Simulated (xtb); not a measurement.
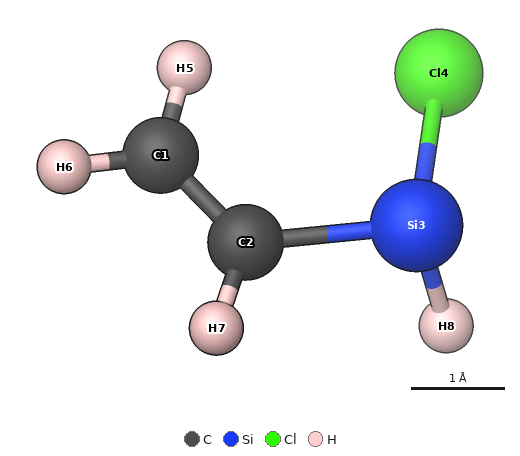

The structure as given in the input (ball-and-stick view, seen at a tilt; atoms are numbered from 1 in the order of the input). Bond lengths as drawn: Cl–Si 2.24 Å, C–C 1.33 Å, C–H 1.08 to 1.09 Å, C–Si 1.87 Å and H–Si 1.49 Å.

**Run report: C2H4ClSi (charge −1), geometry relaxation (part 1 of 2)**

- system: C2H4ClSi, charge −1, SMILES C=C[SiH-]Cl
- method: GFN2-xTB (xtb 6.7.1)

The geometry comes from this level: GFN2-xTB.

**Input file (mol.xyz)**
```
8
start
C     -0.086940     1.286600    -0.223350
C      0.119240     0.268320     0.608400
Si     0.676600    -1.462480     0.176410
Cl    -0.139920    -1.759980    -1.892090
H     -0.136930     1.127330    -1.290400
H     -0.239800     2.314010     0.100540
H      0.188420     0.500840     1.675450
H     -0.380670    -2.274640     0.845040
```

Run on 1 thread of Intel Xeon (Sapphire Rapids), 64 GiB of memory available, shared host.

Run as:
```bash
xtb mol.xyz --chrg -1 --ohess tight -P 1 | tee mol.out
```

**Output**
```
* xtb version 6.7.1
   ID    Z sym.   atoms
    1    6 C      1, 2
    2   14 Si     3
    3   17 Cl     4
    4    1 H      5-8

           -------------------------------------------------
          |                Calculation Setup                |
           -------------------------------------------------

          program call               : xtb mol.xyz --chrg -1 --ohess tight -P 1
          coordinate file            : mol.xyz
          omp threads                :                     1

           -------------------------------------------------
          |                 G F N 2 - x T B                 |
           -------------------------------------------------

      * Hamiltonian:
        H0-scaling (s, p, d)           1.850000    2.230000    2.230000
        zeta-weighting                 0.500000
      * Dispersion:
        s8                             2.700000
        a1                             0.520000
        a2                             5.000000
        s9                             5.000000
      * Repulsion:
        kExp                           1.500000    1.000000
        rExp                           1.000000
      * Coulomb:
        alpha                          2.000000
        third order                    shell-resolved
        anisotropic                    true
        a3                             3.000000
        a5                             4.000000
        cn-shift                       1.200000
        cn-exp                         4.000000
        max-rad                        5.000000

          ...................................................
          :                      SETUP                      :
          :.................................................:
          :  # basis functions                  32          :
          :  # atomic orbitals                  30          :
          :  # shells                           14          :
          :  # electrons                        24          :
          :  max. iterations                   250          :
          :  Hamiltonian                  GFN2-xTB          :
          :  restarted?                      false          :
          :  GBSA solvation                  false          :
          :  PC potential                    false          :
          :  electronic temp.          300.0000000     K    :
          :  accuracy                    1.0000000          :
          :  -> integral cutoff          0.2500000E+02      :
          :  -> integral neglect         0.1000000E-07      :
          :  -> SCF convergence          0.1000000E-05 Eh   :
          :  -> wf. convergence          0.1000000E-03 e    :
          :  Broyden damping             0.4000000          :
          :  net charge                         -1          :
          :  unpaired electrons                  0          :
          ...................................................

 iter      E             dE          RMSdq      gap      omega  full diag
   1    -12.8166630 -0.128167E+02  0.125E+01    2.70       0.0  T
   2    -12.8669471 -0.502840E-01  0.722E+00    2.00       1.0  T
   3    -12.8573684  0.957869E-02  0.356E+00    2.69       1.0  T
   4    -12.8628410 -0.547260E-02  0.181E+00    2.06       1.0  T
   5    -12.8752539 -0.124129E-01  0.788E-01    2.21       1.0  T
   6    -12.8758734 -0.619564E-03  0.325E-01    2.30       1.0  T
   7    -12.8758602  0.132818E-04  0.141E-01    2.29       1.0  T
   8    -12.8758824 -0.222312E-04  0.533E-02    2.31       1.0  T
   9    -12.8758831 -0.709753E-06  0.996E-03    2.31       3.5  T
  10    -12.8758832 -0.588800E-07  0.486E-03    2.31       7.3  T
  11    -12.8758832 -0.454444E-07  0.302E-03    2.31      11.7  T
  12    -12.8758832 -0.281174E-07  0.238E-03    2.31      14.9  T
  13    -12.8758832 -0.297060E-08  0.120E-03    2.31      29.6  T
  14    -12.8758832 -0.203782E-08  0.356E-04    2.31      99.4  T
  15    -12.8758832 -0.243690E-09  0.145E-04    2.31     244.5  T

   *** convergence criteria satisfied after 15 iterations ***

         #    Occupation            Energy/Eh            Energy/eV
      -------------------------------------------------------------
         1        2.0000           -0.8432301             -22.9455
       ...           ...                  ...                  ...
         6        2.0000           -0.2738644              -7.4522
         7        2.0000           -0.2317516              -6.3063
         8        2.0000           -0.2260936              -6.1523
         9        2.0000           -0.2207172              -6.0060
        10        2.0000           -0.2181511              -5.9362
        11        2.0000           -0.2001723              -5.4470
        12        2.0000           -0.1169590              -3.1826 (HOMO)
        13                         -0.0319799              -0.8702 (LUMO)
        14                          0.0126829               0.3451
        15                          0.0441805               1.2022
        16                          0.1525761               4.1518
        17                          0.1855851               5.0500
       ...                                ...                  ...
        30                          0.8486419              23.0927
      -------------------------------------------------------------
                  HL-Gap            0.0849791 Eh            2.3124 eV
             Fermi-level           -0.0744694 Eh           -2.0264 eV

 SCC (total)                   0 d,  0 h,  0 min,  0.005 sec
 SCC setup                      ...        0 min,  0.000 sec (  1.310%)
 Dispersion                     ...        0 min,  0.000 sec (  0.594%)
 classical contributions        ...        0 min,  0.000 sec (  0.255%)
 integral evaluation            ...        0 min,  0.001 sec ( 15.528%)
 iterations                     ...        0 min,  0.003 sec ( 56.041%)
 molecular gradient             ...        0 min,  0.001 sec ( 24.886%)
 printout                       ...        0 min,  0.000 sec (  1.250%)

         :::::::::::::::::::::::::::::::::::::::::::::::::::::
         ::                     SUMMARY                     ::
         :::::::::::::::::::::::::::::::::::::::::::::::::::::
         :: total energy             -12.752226776997 Eh    ::
         :: gradient norm              0.000442039757 Eh/a0 ::
         :: HOMO-LUMO gap              2.312399164447 eV    ::
         ::.................................................::
         :: SCC energy               -12.875880730706 Eh    ::
         :: -> isotropic ES            0.124090486228 Eh    ::
         :: -> anisotropic ES         -0.005851707073 Eh    ::
         :: -> anisotropic XC         -0.003996749583 Eh    ::
         :: -> dispersion             -0.006525085539 Eh    ::
         :: repulsion energy           0.123653953710 Eh    ::
         :: add. restraining           0.000000000000 Eh    ::
         :: total charge              -1.000000000000 e     ::
         :::::::::::::::::::::::::::::::::::::::::::::::::::::

      -----------------------------------------------------------
     |                   =====================                   |
     |                        A N C O P T                        |
     |                   =====================                   |
     |               Approximate Normal Coordinate               |
     |                Rational Function Optimizer                |
      -----------------------------------------------------------
      -----------------------------------------------------------
     |                   =====================                   |
     |                        A N C O P T                        |
     |                   =====================                   |
     |               Approximate Normal Coordinate               |
     |                Rational Function Optimizer                |
      -----------------------------------------------------------

          ...................................................
          :                      SETUP                      :
          :.................................................:
          :   optimization level             tight          :
          :   max. optcycles                   200          :
          :   ANC micro-cycles                  20          :
          :   degrees of freedom                18          :
          :.................................................:
          :   RF solver                   davidson          :
          :   write xtbopt.log                true          :
          :   linear?                        false          :
          :   energy convergence         0.1000000E-05 Eh   :
          :   grad. convergence          0.8000000E-03 Eh/α :
          :   maxmium RF displ.          1.0000000          :
          :   Hlow (freq-cutoff)         0.1000000E-01      :
          :   Hmax (freq-cutoff)         5.0000000          :
          :   S6 in model hess.         20.0000000          :
          ...................................................

generating ANC from exact Hessian ...
Using Lindh-Hessian (1995)
 Shifting diagonal of input Hessian by    8.7536017963523276E-003
 Lowest  eigenvalues of input Hessian
    0.000000    0.000000    0.000000    0.000000    0.000000    0.000000
    0.010000    0.011673    0.013705    0.016683    0.024060    0.035154
    0.038777    0.079821    0.093532    0.145623    0.186188    0.205342
 Highest eigenvalues
    0.341918    0.453905    0.709383    0.989484    1.353770    1.828922

........................................................................
.............................. CYCLE    1 ..............................
........................................................................

 iter      E             dE          RMSdq      gap      omega  full diag
   1    -12.8758832 -0.128759E+02  0.105E-04    2.31       0.0  T
   2    -12.8758832 -0.162537E-11  0.757E-05    2.31     467.3  T
   3    -12.8758832  0.250822E-11  0.630E-05    2.31     561.2  T
     SCC iter.                  ...        0 min,  0.001 sec
     gradient                   ...        0 min,  0.001 sec
 * total energy  :   -12.7522268 Eh     change       -0.5330136E-10 Eh
   gradient norm :     0.0004423 Eh/α   predicted     0.0000000E+00 (-100.00%)
   displ. norm   :     0.0097270 α      lambda       -0.9246079E-06
   maximum displ.:     0.0071249 α      in ANC's #3, #4, #2, ...

   *** GEOMETRY OPTIMIZATION CONVERGED AFTER 1 ITERATIONS ***

------------------------------------------------------------------------
 total energy gain   :        -0.0000000 Eh       -0.0000 kcal/mol
 total RMSD          :         0.0000000 a0        0.0000 Å
 total power (kW/mol):        -0.0000001 (step)   -0.0000 (real)
------------------------------------------------------------------------

 ANCopt (total)                0 d,  0 h,  0 min,  0.003 sec
 optimizer setup                ...        0 min,  0.000 sec (  1.306%)
 model hessian                  ...        0 min,  0.000 sec (  5.934%)
 ANC generation                 ...        0 min,  0.000 sec (  2.472%)
 coordinate transformation      ...        0 min,  0.000 sec (  0.308%)
 single point calculation       ...        0 min,  0.003 sec ( 84.113%)
 optimization log               ...        0 min,  0.000 sec (  1.400%)
 hessian update                 ...        0 min,  0.000 sec (  0.018%)
 rational function              ...        0 min,  0.000 sec (  2.736%)

================
 final structure:
================
8
 xtb: 6.7.1
C           -0.08694000000000        1.28660000000000       -0.22335000000000
C            0.11924000000000        0.26832000000000        0.60840000000000
Si           0.67660000000000       -1.46248000000000        0.17641000000000
Cl          -0.13992000000000       -1.75998000000000       -1.89209000000000
H           -0.13693000000000        1.12733000000000       -1.29040000000000
H           -0.23980000000000        2.31401000000000        0.10054000000000
H            0.18842000000000        0.50084000000000        1.67545000000000
H           -0.38067000000000       -2.27464000000000        0.84504000000000

 Bond Distances (Angstroems)
 ---------------------------
C1-C2=1.3309         C1-H5=1.0800         C1-H6=1.0880         C2-C1=1.3309         C2-Si3=1.8689        C2-H7=1.0943
Si3-C2=1.8689        Si3-Cl4=2.2436       Si3-H8=1.4915        Cl4-Si3=2.2436       H5-C1=1.0800         H6-C1=1.0880
H7-C2=1.0943         H8-Si3=1.4915
 C  H  Rav=1.0875 sigma=0.0058  Rmin=1.0800  Rmax=1.0943     3
 C  C  Rav=1.3309 sigma=0.0000  Rmin=1.3309  Rmax=1.3309     1
 Si H  Rav=1.4915 sigma=0.0000  Rmin=1.4915  Rmax=1.4915     1
 Si C  Rav=1.8689 sigma=0.0000  Rmin=1.8689  Rmax=1.8689     1
 Cl Si Rav=2.2436 sigma=0.0000  Rmin=2.2436  Rmax=2.2436     1

 selected bond angles (degree)
 --------------------
H5-C1-C2=120.78                H6-C1-C2=123.93                H6-C1-H5=115.27                Si3-C2-C1=127.61
H7-C2-C1=117.17                H7-C2-Si3=113.79               Cl4-Si3-C2=103.14              H8-Si3-C2=100.91
H8-Si3-Cl4= 94.77

 selected dihedral angles (degree)
 ---------------------------------
Si3-C2-C1-H5= 12.86           Si3-C2-C1-H6=191.31           H7-C2-C1-H5=178.26            H7-C2-C1-H6=356.71
Cl4-Si3-C2-C1=330.27          Cl4-Si3-C2-H7=164.45          H8-Si3-C2-C1=232.69           H8-Si3-C2-H7= 66.87
           -------------------------------------------------
          |                Final Singlepoint                |
           -------------------------------------------------

          ...................................................
          :                      SETUP                      :
          :.................................................:
          :  # basis functions                  32          :
          :  # atomic orbitals                  30          :
          :  # shells                           14          :
          :  # electrons                        24          :
          :  max. iterations                   250          :
          :  Hamiltonian                  GFN2-xTB          :
          :  restarted?                      false          :
          :  GBSA solvation                  false          :
          :  PC potential                    false          :
          :  electronic temp.          300.0000000     K    :
          :  accuracy                    1.0000000          :
          :  -> integral cutoff          0.2500000E+02      :
          :  -> integral neglect         0.1000000E-07      :
          :  -> SCF convergence          0.1000000E-05 Eh   :
          :  -> wf. convergence          0.1000000E-03 e    :
          :  Broyden damping             0.4000000          :
          :  net charge                         -1          :
          :  unpaired electrons                  0          :
          ...................................................

 iter      E             dE          RMSdq      gap      omega  full diag
   1    -12.8758832 -0.128759E+02  0.170E-05    2.31       0.0  T
   2    -12.8758832 -0.163425E-12  0.122E-05    2.31    2891.6  T
   3    -12.8758832 -0.692779E-13  0.113E-05    2.31    3131.4  T

   *** convergence criteria satisfied after 3 iterations ***
```

Timing: the xtb run behind this (8 atoms in its input) took 0.19 s on one thread of Intel Xeon Platinum 8488C (Sapphire Rapids). The machine was shared with other jobs, which can slow a run.
